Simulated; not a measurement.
```sh
dft run in.yaml --threads 2 --pin off --events-out ev --progress --plain --max-ram 4352MiB
```

```yaml
crystal:
  periodic: [false, false, false]
  atoms:
    - {symbol: O, position_ang: [-0.156016, -1.405380, 0.968967]}
    - {symbol: B, position_ang: [-0.276971, -0.195962, 0.681019]}
    - {symbol: Cl, position_ang: [-1.867728, 0.784241, 0.721677]}
    - {symbol: Cl, position_ang: [1.101947, 0.941792, 0.135984]}
basis:
  gaussian: {orbitals: "def2-TZVPPD.json"}
total_charge: -1
hamiltonian: {xc: {name: wB97M-V}}
```

What structure does this define?

It has 4 atoms: 1 boron, 2 chlorine and 1 oxygen (BCl₂O⁻). The point group is C2v. All atoms lie on one plane. Coordination: 1 B trigonal planar.

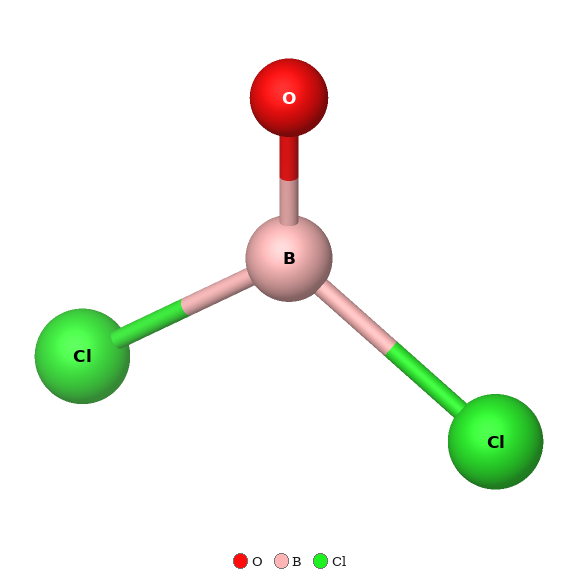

Run time: the wB97M-V/def2-TZVPPD run behind this (4 atoms in its input) needed 9 s of wall time on 2 threads of Arm Neoverse V2. The host was shared, and the program was a development build.
